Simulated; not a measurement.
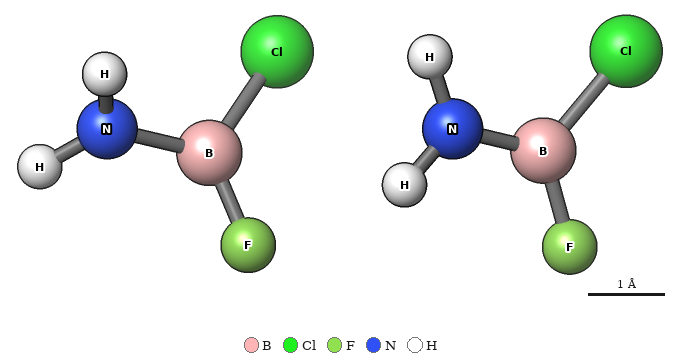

Two geometries of BNH2ClF, drawn at one scale. One is the start of a relaxation, the other its converged end. Style: ball-and-stick. Shown at a tilt.

Level of theory: RKS PBE/def2-SVP. Set-up: no spin polarisation; force threshold 0.02 eV/Å; at most 40 steps.

Question: Which geometry has the lower energy?

Answer: The right one is the relaxed one. The run prepares the start of a later molecular dynamics calculation, from a guessed geometry. An H atom moves most after the best rigid fit: 0.70 Å. Largest moves by element: H 0.70 Å, Cl 0.42 Å, F 0.42 Å, B 0.09 Å, N 0.08 Å. Among the contacts that change: B–N 1.550 → 1.400 Å, B–Cl 1.860 → 1.781 Å, H–N 1.060 → 1.018 Å, B–F 1.320 → 1.341 Å. Among the angles between lasting bonds that change: H–N–H 120.0° → 115.1°, B–N–H 120.0° → 123.0°. Among other motions, groups turn about B–N by about 65°. The energy falls by 1.115 eV in 6 geometry steps. Largest force component: 3.4 eV/Å at the start, 0.018 eV/Å at the end.

Cost: the PBE/def2-SVP relaxation behind this (6 atoms in its input) took 12 s of wall time on one thread of Arm Neoverse V2, with a peak memory of 0.15 GiB. The host was shared, so the time is rough. The program was a development build.
